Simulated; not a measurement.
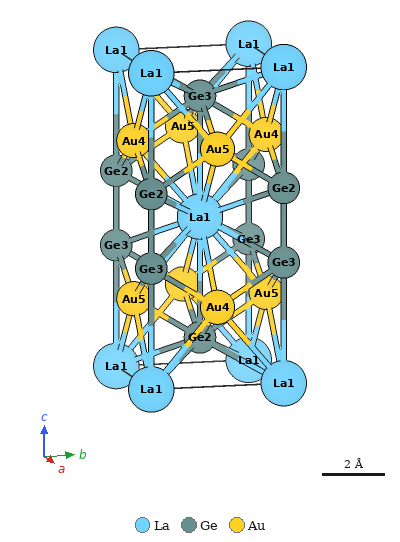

The structure (ball-and-stick view of the cell 2 times as large as that of the calculation, set on its symmetry axes, seen slightly off an axis; atoms are numbered from 1 in the order of the input).

**LaGe$_{2}$Au$_{2}$: field-gradient calculation**

System: LaGe$_{2}$Au$_{2}$ (I4/mmm, 5 atoms in the cell).
Method: DFT r2SCAN, scalar-relativistic, plane waves, PAW, no spin polarisation.

Figures and captions count atoms from 1; the log counts them from 0 in places.

**The program's output**
```
La, Au: output.efg is read without spin–orbit coupling, which moves field gradients at and beside such atoms by some per cent and up to a factor of two; PAW files take it under magnetization.noncollinear and magnetization.spin_orbit
Engine: dft, x86_64-unknown-linux-gnu
Pseudopotentials: kind: paw
Pseudopotential: La, paw, valence charge 11, recommended cutoff 500 eV (meta_gga), La.paw
Pseudopotential: Ge, paw, valence charge 14, recommended cutoff 500 eV (meta_gga), Ge.paw
Pseudopotential: Au, paw, valence charge 19, recommended cutoff 500 eV (meta_gga), Au.paw
Functional definition: r2SCAN
  parameter k0 = 0.174
  parameter k1 = 0.065
  parameter a1 = 4.9479
  exchange = r2scan_x(k0 = k0, k1 = k1, a1 = a1)
  correlation = r2scan_c
Crystal: 5 atoms, lattice volume = 104.710 Å³
Basis set: ecut = 500 eV, 2631 PW (Γ), exchange–correlation on 180×180×180 points (64 copies of the dense FFT grid, shifted against one another)
Bands: 47, of which v1, the nominal top of the filled ones, is band 39 counted from 1 (38 counted from 0)
Symmetry: 16 space group operations
Space group: I4/mmm (ITA 139), of the structure as read, at distance tolerance 4.7e-5 Å
k-points: 163 of 1728
Non-local potential: La, projectors of the file, l = 0: 3, l = 1: 2, l = 2: 2, l = 3: 3
Non-local potential: Ge, projectors of the file, l = 0: 2, l = 1: 2, l = 2: 3, l = 3: 1
Non-local potential: Au, projectors of the file, l = 0: 3, l = 1: 2, l = 2: 2, l = 3: 1
PAW form: soft (Blöchl's): semilocal exchange-correlation on the pseudo side does not see the compensation charge
PAW frozen core: La, regenerated for the run's functional (the file was generated under x = pbe(κ = 0.804, μ = 0.2195149727645171), c = pbe(β = 0.06672455060314922))
PAW frozen core: Ge, regenerated for the run's functional (the file was generated under x = pbe(κ = 0.804, μ = 0.2195149727645171), c = pbe(β = 0.06672455060314922))
PAW frozen core: Au, regenerated for the run's functional (the file was generated under x = pbe(κ = 0.804, μ = 0.2195149727645171), c = pbe(β = 0.06672455060314922))
PAW one-centre angular grid: La, 974 points (default); XC on 160 Gauss nodes
PAW one-centre angular grid: Ge, 590 points (default); XC on 160 Gauss nodes
PAW one-centre angular grid: Au, 590 points (default); XC on 160 Gauss nodes
Initial density: superposition of atomic densities (neutral atoms: chi_scale 0, normalization atom), corrected by the library's trained network
Initial wavefunctions: pseudopotential atomic-orbital guess
Functional: x = r2scan, c = r2scan; τ floored in thin density (d = 2e-4 eV/Å³)
SCF iter   1: F=—  HF=-41200.726640 eV  |F-HF|=—  |Δ(HF+E_count)|=         —  Δρ=1.22e-2  dr2=3.13e-1  dr2_τ=3.00e-2  ethr=1.77e-3  ⟨swp⟩=6.0  Hψ=25375  notcnv=0  defer=4
preconditioner: auto → Kerker (q_TF=auto, 2.592 Å⁻¹)  [metal: Δε(μ)=0.018 eV  Ē_g=15.605 eV  σ=0.050 eV  W_gap=0.20  n_scr=32 (ndim 8)  ℏωp=27.9 eV  f_vac=0.000  D(μ)=1.56/eV (n_scr^D=10)]
SCF iter   2: F=—  HF=-41200.743374 eV  |F-HF|=—  |Δ(HF+E_count)|=   1.67e-2  Δρ=5.15e-3  dr2=8.03e-2  dr2_τ=3.81e-3  ethr=4.06e-4  ⟨swp⟩=3.7  Hψ=14633  notcnv=0  defer=450
SCF iter   3: F=—  HF=-41200.732370 eV  |F-HF|=—  |Δ(HF+E_count)|=   1.10e-2  Δρ=2.07e-3  dr2=1.12e-2  dr2_τ=2.71e-4  ethr=1.04e-4  ⟨swp⟩=3.8  Hψ=11430  notcnv=0  defer=446
SCF iter   4: F=—  HF=-41200.731534 eV  |F-HF|=—  |Δ(HF+E_count)|=   8.37e-4  Δρ=7.67e-4  dr2=1.28e-3  dr2_τ=4.39e-5  ethr=1.46e-5  ⟨swp⟩=3.1  Hψ=13531  notcnv=0  defer=439
SCF iter   5: F=—  HF=-41200.731196 eV  |F-HF|=—  |Δ(HF+E_count)|=   3.38e-4  Δρ=3.60e-4  dr2=2.47e-4  dr2_τ=6.38e-6  ethr=1.66e-6  ⟨swp⟩=2.8  Hψ=14259  notcnv=0  defer=425
SCF iter   6: F=—  HF=-41200.731195 eV  |F-HF|=—  |Δ(HF+E_count)|=   8.78e-7  Δρ=1.25e-4  dr2=1.51e-5  dr2_τ=1.24e-6  ethr=3.21e-7  ⟨swp⟩=2.0  Hψ=12229  notcnv=0  defer=425
SCF iter   7: F=—  HF=-41200.731078 eV  |F-HF|=—  |Δ(HF+E_count)|=   1.17e-4  Δρ=3.07e-5  dr2=1.55e-6  dr2_τ=6.36e-8  ethr=1.96e-8  ⟨swp⟩=2.0  Hψ=12435  notcnv=0  defer=425
SCF iter   8: F=—  HF=-41200.731078 eV  |F-HF|=—  |Δ(HF+E_count)|=   6.18e-7  Δρ=7.49e-6  dr2=2.10e-7  dr2_τ=4.11e-9  ethr=2.01e-9  ⟨swp⟩=2.1  Hψ=12137  notcnv=0  defer=425
SCF iter   9: F=-41200.731078 eV  HF=-41200.731078 eV  |F-HF|=3.03e-9  |Δ(HF+E_count)|=   1.32e-8  Δρ=3.25e-6  dr2=1.91e-8  dr2_τ=4.98e-10  ethr=1.30e-10  ⟨swp⟩=10.2  Hψ=32387  notcnv=0
SCF 1 converged in 9 iterations: F = -41200.731078 eV  dr2 = 1.91e-8
  greatest PAW one-centre occupation: 1.003 electrons in one spin orbital (limit 2), on the Au atom at site 4 (counted from 0), in its partial waves of l = 0
SCF converged after 9 iterations
Free energy (F): -41200.731078 eV
Harris-Foulkes:  -41200.731078 eV  (|F-HF|=3.03e-9)
Internal energy: -41200.729145 eV  (E = F + TS)
E sigma→0 (E₀):  -41200.730112 eV
Entropy (-TS):   -0.001933 eV (-0.387 meV/atom)
Fermi energy:    14.872780 eV
--- Per-component energies (eV) ---
  E_band       = -848.479022
  E_kinetic    = 1623.715756
  E_local      = -9831.996786  (includes V_loc(G=0)·N_el)
  E_nonlocal   = 1081.497920
  E_hartree    = 4298.031884
  E_xc         = -708.728611
  E_vxc        = -914.234237  (∫ρ·V_xc dr)
  E_paw        = -28966.537193  (= ΣΔE_a)
  E_vpaw       = -1462.256647  (= ΣTr[D̂ρ^β])
  E_aug_tail   = 0.001463  (compensation charges beyond the density's cutoff)
  E_vtau       = 58.736742  (kinetic-family band-sum trace: ∫τ·v_τ [+ j·A + Jᵃ·Aᵃ] dr)
  E_ewald      = -8694.257911
  E_core_change = -2.455667  (= ΣΔE_core)
  E_smearing   = -0.001933  (= −TS)
  E_closure    = 0.000000  (closes the sum)
  Σ components = -41200.731078   (vs F -41200.731078, Δ=0.00e0)
--- Forces (eV/Å), atoms counted from 1 ---
  atom   1  La    -0.00000000     0.00000000     0.00000000
  atom   2  Ge     0.00000000     0.00000000    -0.00568355
  atom   3  Ge     0.00000000     0.00000000     0.00568355
  atom   4  Au     0.00000000    -0.00000000     0.00000000
  atom   5  Au     0.00000000    -0.00000000     0.00000000
  max |Σ_I F_I| component: 6.94e-18 eV/Å
--- Stress (GPa, compression-positive) ---
       -0.006091      -0.000000      -0.000000
       -0.000000      -0.006091       0.000000
        0.000000       0.000000       0.019390
  P = ⅓ Tr σ = 0.0024 GPa (0.024 kbar)
--- PAW observables at the nuclei: V_zz in 10²¹ V/m², potentials from the cell's mean, atoms counted from 1 ---
  atom   1  La V_zz =    -0.452058   η = 0.0000   by run symmetry: allowed   C_q = -2.2517 MHz
            electrostatic potential = -9878.686420 V   contact ρ = 2245785.032842 e/Å³
  atom   2  Ge V_zz =    +4.449798   η = 0.0000   by run symmetry: allowed   C_q = -21.0887 MHz
            electrostatic potential = -4330.190761 V   contact ρ = 210067.088208 e/Å³
  atom   3  Ge V_zz =    +4.449798   η = 0.0000   by run symmetry: allowed   C_q = -21.0887 MHz
            electrostatic potential = -4330.190761 V   contact ρ = 210067.088208 e/Å³
  atom   4  Au V_zz =    -9.465889   η = 0.0000   by run symmetry: allowed   C_q = -125.1996 MHz
            electrostatic potential = -16455.789185 V   contact ρ = 13072960.439134 e/Å³
  atom   5  Au V_zz =    -9.465889   η = 0.0000   by run symmetry: allowed   C_q = -125.1996 MHz
            electrostatic potential = -16455.789185 V   contact ρ = 13072960.439134 e/Å³
--- Band table (eV; the first three rows and the last of 163) ---
  k-point 0: bands = ["-93.5352", "-93.5332", "-44.3962", "-44.3962", "-44.3874", "-44.3802", "-44.3580", "-44.3580", "-19.3799", "-10.6186", "-10.5315", "-10.5315", "-10.4564", "-10.4490", "-10.4473", "-10.4402", "-10.4402", "-10.4338", "-10.3901", "-2.7051", "-2.6041", "-2.6041", "2.9098", "5.7798", "7.6988", "8.6248", "8.7155", "8.7155", "9.9853", "9.9853", "10.1567", "10.6442", "10.6748", "10.8554", "11.4787", "12.8475", "12.8475", "14.2147", "15.1736", "15.1736", "15.3465", "16.8249", "16.8878", "16.9400", "16.9400", "17.3949", "17.4115"]
  k-point 1: bands = ["-93.5351", "-93.5332", "-44.3965", "-44.3935", "-44.3872", "-44.3805", "-44.3609", "-44.3578", "-19.3787", "-10.6186", "-10.5317", "-10.5316", "-10.4563", "-10.4491", "-10.4471", "-10.4405", "-10.4403", "-10.4339", "-10.3899", "-2.7027", "-2.6247", "-2.6140", "3.0238", "5.8034", "7.7867", "8.5563", "8.7719", "8.7818", "9.7771", "9.9649", "10.1297", "10.5726", "10.8242", "10.8278", "11.1211", "12.6312", "12.9803", "13.9665", "14.7062", "15.5463", "15.9094", "16.8280", "16.8916", "16.9287", "16.9319", "17.0605", "17.5094"]
  k-point 2: bands = ["-93.5349", "-93.5334", "-44.3972", "-44.3865", "-44.3859", "-44.3811", "-44.3686", "-44.3572", "-19.3754", "-10.6186", "-10.5324", "-10.5319", "-10.4561", "-10.4491", "-10.4465", "-10.4411", "-10.4403", "-10.4343", "-10.3896", "-2.6962", "-2.6733", "-2.6408", "3.3230", "5.8660", "7.9050", "8.5077", "8.9472", "8.9707", "9.4724", "9.7580", "10.0962", "10.3891", "10.4004", "10.7221", "10.9856", "12.4350", "13.2548", "13.6198", "14.0764", "16.1463", "16.6034", "16.8351", "16.8931", "16.8944", "16.9043", "16.9556", "17.7311"]
  k-point 162: bands = ["-93.5352", "-93.5332", "-44.3962", "-44.3962", "-44.3874", "-44.3802", "-44.3580", "-44.3580", "-19.3786", "-10.6190", "-10.5326", "-10.5326", "-10.4596", "-10.4460", "-10.4443", "-10.4391", "-10.4391", "-10.4368", "-10.3894", "-2.7799", "-2.5994", "-2.5994", "3.9379", "4.3784", "8.1297", "8.6239", "8.6239", "8.6370", "9.3131", "9.8098", "9.8515", "9.8515", "10.6441", "11.4786", "12.9378", "12.9378", "14.2001", "14.5887", "15.6893", "16.4876", "16.6496", "16.6496", "16.8732", "17.0767", "17.0946", "17.0946", "17.1831"]
```

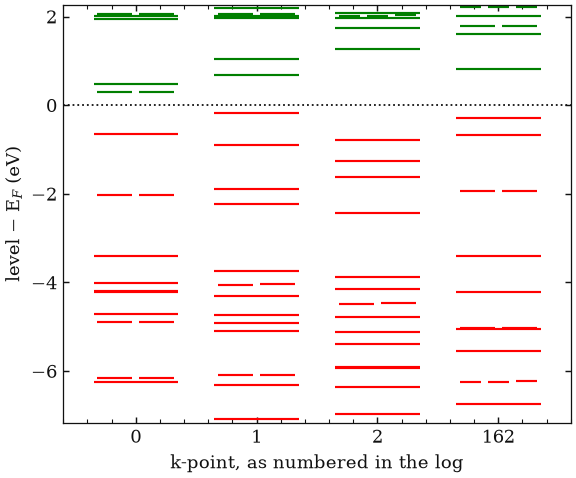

Kohn–Sham levels near the Fermi level (dotted) at the few k-points that the log prints; levels within 0.02 eV of each other stand side by side. The system is metallic on the full mesh.

This output came from the following input.

**Input file**
```yaml
crystal:
  lattice:
    - [-2.2350101811, 2.2350101811, 5.2404779726]
    - [2.2350101811, -2.2350101811, 5.2404779726]
    - [2.2350101811, 2.2350101811, -5.2404779726]
  atoms:
    - { symbol: La, position: [0.0, 0.0, 0.0] }
    - { symbol: Ge, position: [0.6177954228, 0.6177954228, 0.0] }
    - { symbol: Ge, position: [0.3822045772, 0.3822045772, 0.0] }
    - { symbol: Au, position: [0.75, 0.25, 0.5] }
    - { symbol: Au, position: [0.25, 0.75, 0.5] }
basis:
  ecutwfc: 500
  ecutrho_ratio: 4
kpoints:
  mp_grid: { grid: [12, 12, 12] }
hamiltonian:
  xc: r2scan
scf:
  occupations: { method: gaussian, width: 0.05 }
output:
  forces: true
  stress: true
  eigenvalues: true
  efg:
    contact_densities: true
    quadrupole_moments_barn: { Ge: -0.196, La: 0.206, Au: 0.547 }
```

Launched with:
```bash
dft run input.yaml --threads 2 --pin off --max-ram 5120MiB --backend cpu --events-out ev --progress --plain --runs-dir out
```

**Summary**

```tsv
quantity	value
outcome	converged
space group (tolerance 0.01 Å)	I4/mmm (139)
electrons treated	77
free energy	−41200.7311 eV
Fermi energy	14.873 eV
gap on the k-point mesh	none (metallic)
pressure	0.00 GPa
field gradient V_zz (10²¹ V/m²)	La −0.45, Ge 4.45, Ge 4.45, Au −9.47, Au −9.47
largest force (length of the vector)	0.006 eV/Å
hardware	2 threads of Intel Xeon @ 2.70GHz, 189 GiB of memory available, shared host
wall time	45 s (CPU time 87 s)
peak memory	1.3 GiB
```

**Notes**

The program warns: the field gradients leave out spin–orbit coupling. Spin–orbit coupling is left out, which matters for Au.
